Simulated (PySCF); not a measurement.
**GeSi₅H₁₀ClO₆F: NMR shielding calculation**

- system: GeSi₅H₁₀ClO₆F
- method: GIAO PBE0/6-31G* NMR shielding, non-relativistic, gas phase (PySCF 2.14.0)

The geometry comes from this level: GFN2-xTB. Figures and captions count atoms from 1; the log counts them from 0 in places.

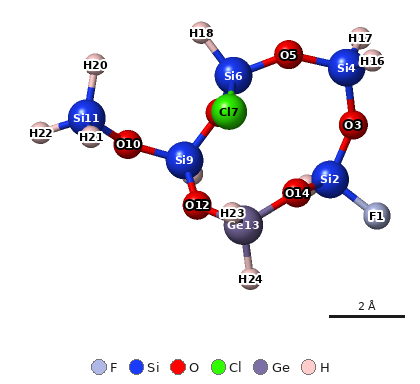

Fig. 1: The structure (ball-and-stick view, seen on its broad side; atoms are numbered from 1 in the order of the input). Sticks mark near contacts. Bond lengths as drawn: Cl–Si 1.99 Å, F–Si 1.60 Å, Ge–H 1.49 to 1.51 Å, Ge–O 1.74 Å, H–Si 1.44 to 1.47 Å and O–Si 1.60 to 1.63 Å.

## Input file
```
{"job": {"xc": "PBE0", "basis": "6-31G*", "kind": "nmr", "pop": false}, "charge": 0, "multiplicity": 1}
F     -3.685889     2.386394     0.202770
Si    -2.511408     1.362620    -0.169798
O     -3.224729    -0.075179    -0.194854
Si    -3.114324    -1.679741    -0.030966
O     -1.560610    -2.161964     0.027412
Si    -0.022298    -1.720201     0.152770
Cl     0.336344    -1.062896     2.000657
O      0.289889    -0.552134    -0.903809
Si     1.309520     0.706273    -1.057382
O      2.817211     0.158839    -1.063619
Si     3.961048    -0.761859    -0.360916
O      1.158179     1.742518     0.169043
Ge     0.066107     2.155182     1.458093
O     -1.466189     1.450747     1.045125
H     -2.013396     1.712079    -1.478954
H     -3.692772    -2.047122     1.252241
H     -3.651484    -2.244893    -1.257428
H      0.756145    -2.903999    -0.141247
H      0.999431     1.313015    -2.330302
H      3.624351    -2.164085    -0.620744
H      4.018578    -0.493831     1.076152
H      5.163255    -0.330632    -1.070345
H      0.485646     1.578217     2.771898
H     -0.054340     3.652416     1.341247
```

The first line tells a small driver script what to run in PySCF; the rest is the geometry in Å.

Command:
```bash
OMP_NUM_THREADS=1 python <driver script> task.json out
```

## Log
```
coarse grid: 106896 points
cycle   1  E = -4539.9217599197  dE =  2.047e+00  |g| = 1.735e+00  |ddm| = 5.107e+00
cycle   2  E = -4539.2287772266  dE =  6.930e-01  |g| = 2.577e+00  |ddm| = 3.186e+00
cycle   3  E = -4540.4543925546  dE = -1.226e+00  |g| = 1.361e-01  |ddm| = 2.075e+00
cycle   4  E = -4540.4573391790  dE = -2.947e-03  |g| = 8.511e-02  |ddm| = 2.077e-01
cycle   5  E = -4540.4585930690  dE = -1.254e-03  |g| = 1.888e-02  |ddm| = 6.911e-02
cycle   6  E = -4540.4586659816  dE = -7.291e-05  |g| = 3.662e-03  |ddm| = 2.003e-02
cycle   7  E = -4540.4586683654  dE = -2.384e-06  |g| = 1.196e-03  |ddm| = 3.838e-03
final grid: 216992 points
cycle   8  E = -4540.4586159667  dE =  1.462e-07  |g| = 1.767e-03  |ddm| = 3.324e-03
cycle   9  E = -4540.4586152367  dE =  7.300e-07  |g| = 2.696e-03  |ddm| = 3.109e-03
cycle  10  E = -4540.4586165065  dE = -1.270e-06  |g| = 1.449e-04  |ddm| = 1.893e-03
cycle  11  E = -4540.4586165103  dE = -3.874e-09  |g| = 2.345e-05  |ddm| = 1.192e-04
cycle  12  E = -4540.4586165104  dE = -9.095e-11  |g| = 5.337e-06  |ddm| = 2.374e-05
```

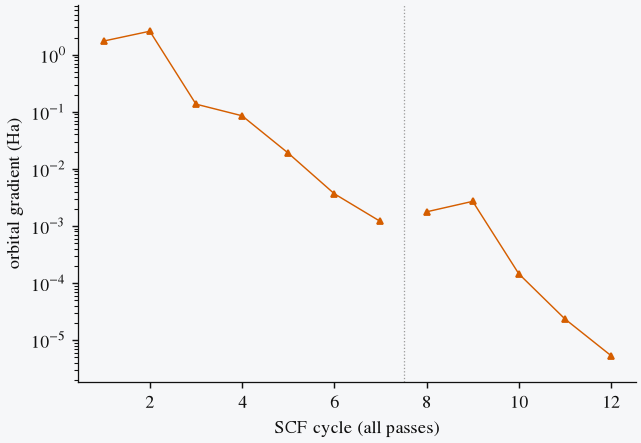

Fig. 2: Convergence of the self-consistent field: orbital gradient against the SCF cycle. The dotted line marks the change from a coarse to the final integration grid. The first 7 cycles use a coarse grid, the final grid takes over at cycle 8, and the field converges after 12 cycles in all.

```
converged SCF energy = -4540.4586165104

GIAO shielding tensors (ppm)
atom      isotropic    diamagn.    paramagn.     s11        s22        s33       span
  0 F      320.964     464.091    -143.126    270.427    290.637    401.829    131.402
  1 Si     465.165     881.064    -415.899    455.077    463.782    476.636     21.559
  2 O      243.390     397.654    -154.265    179.001    257.971    293.198    114.197
  3 Si     439.475     883.396    -443.921    426.235    438.280    453.909     27.674
  4 O      232.658     399.262    -166.605    185.220    244.784    267.969     82.749
  5 Si     453.002     886.959    -433.957    447.844    448.101    463.062     15.218
  6 Cl     878.011    1156.596    -278.585    804.804    835.459    993.770    188.966
  7 O      218.058     404.081    -186.024    187.974    208.390    257.809     69.835
  8 Si     472.189     886.608    -414.419    455.434    478.033    483.100     27.666
  9 O      282.997     396.557    -113.559    247.474    297.638    303.879     56.405
 10 Si     429.262     881.968    -452.706    398.850    404.041    484.895     86.044
 11 O      256.059     396.313    -140.254    197.961    263.472    306.743    108.782
 12 Ge    1543.298    2760.441   -1217.143   1489.511   1561.459   1578.924     89.413
 13 O      248.089     397.616    -149.528    203.522    245.522    295.221     91.699
 14 H       27.389      34.546      -7.157     23.303     26.351     32.513      9.210
 15 H       26.839      29.408      -2.569     23.321     24.139     33.057      9.736
 16 H       26.995      29.127      -2.132     22.885     24.280     33.821     10.937
 17 H       27.056      32.785      -5.729     22.604     24.510     34.055     11.451
 18 H       27.774      33.483      -5.709     23.488     25.082     34.753     11.265
 19 H       26.925      30.952      -4.027     23.040     26.159     31.576      8.535
 20 H       26.756      31.347      -4.592     22.801     26.423     31.043      8.242
 21 H       26.959      28.133      -1.174     22.785     24.754     33.339     10.554
 22 H       25.917      31.709      -5.792     18.057     23.222     36.472     18.414
 23 H       26.262      28.671      -2.409     18.898     20.401     39.486     20.588
```

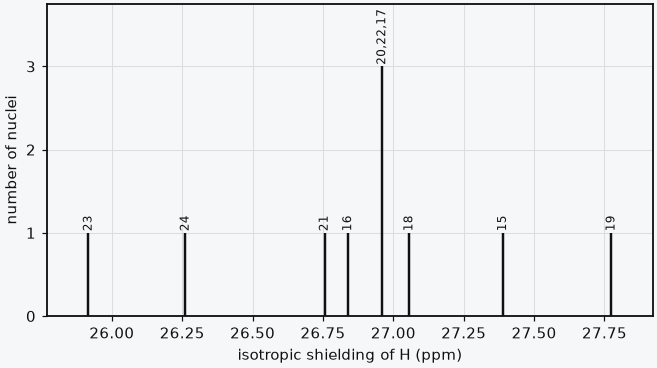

Fig. 3: Isotropic shieldings of the hydrogen nuclei in this fixed geometry, labelled by atom number; shielding grows to the right, so chemical shift grows to the left. The least shielded is H23 (25.9 ppm), the most shielded H19 (27.8 ppm).

## Summary

```json
{"quantity": "outcome", "value": "converged"}
{"quantity": "total energy", "value": "−4540.458617 hartree"}
{"quantity": "HOMO", "value": "−8.78 eV"}
{"quantity": "LUMO", "value": "0.24 eV"}
{"quantity": "dipole moment", "value": "1.97 D"}
{"quantity": "isotropic shielding, F", "value": "321.0 ppm"}
{"quantity": "isotropic shielding, Si", "value": "429.3 to 472.2 ppm"}
{"quantity": "isotropic shielding, O", "value": "218.1 to 283.0 ppm"}
{"quantity": "isotropic shielding, Cl", "value": "878.0 ppm"}
{"quantity": "isotropic shielding, Ge", "value": "1543.3 ppm"}
{"quantity": "hardware", "value": "1 CPU thread, shared host"}
{"quantity": "wall time", "value": "1.9 min"}
{"quantity": "peak memory", "value": "1.6 GiB"}
```

## Notes

Spin–orbit coupling is left out, which matters for the heavy atoms.

Hardware used: one thread of Arm Neoverse V1. The machine was shared with other jobs.
